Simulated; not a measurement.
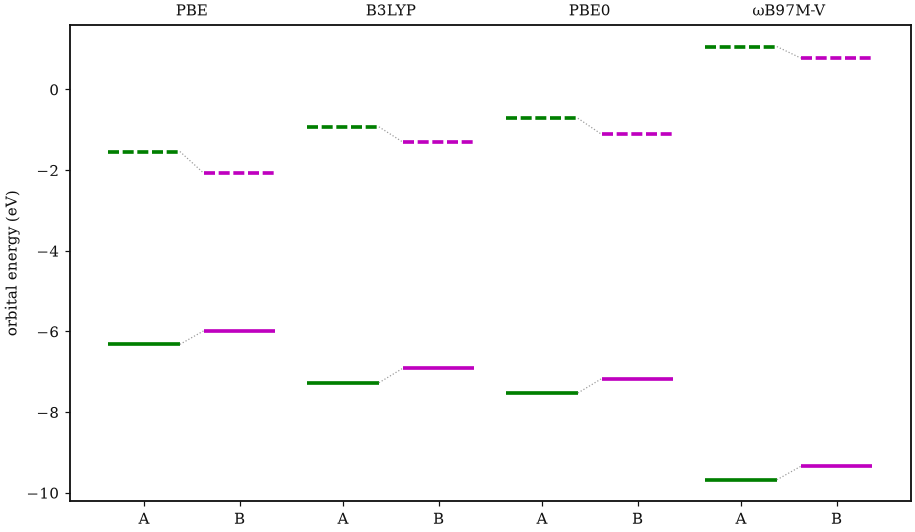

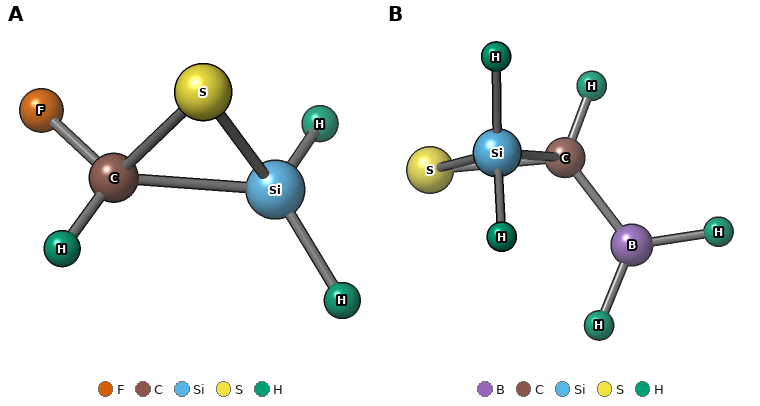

One change: A, CH₃FSSi (SMILES F[C@H]1[SiH2]S1), becomes B, CH₅BSSi (SMILES B[C@@H]1[SiH2]S1). F on C is replaced by BH₂. HOMO (solid) and LUMO (dashed) computed in def2-TZVPP at PBE0-D4/def2-TZVP geometries, both minima by their frequencies, gas phase. Empty levels above zero depend strongly on the basis.

What does the change do to HOMO and LUMO?

PBE: the HOMO rises by 0.34 eV, the LUMO falls by 0.54 eV, and the separation goes from 4.78 to 3.91 eV. B3LYP: the HOMO rises by 0.36 eV, the LUMO falls by 0.38 eV, and the separation goes from 6.35 to 5.61 eV. PBE0: the HOMO rises by 0.36 eV, the LUMO falls by 0.40 eV, and the separation goes from 6.81 to 6.05 eV. ωB97M-V: the HOMO rises by 0.33 eV, the LUMO falls by 0.29 eV, and the separation goes from 10.74 to 10.12 eV.

Do the functionals agree on the effect?

They agree on the direction for both levels; the HOMO shift lies between 0.33 and 0.36 eV and the LUMO shift between −0.54 and −0.29 eV, while the separations themselves differ by up to 6.2 eV between functionals.
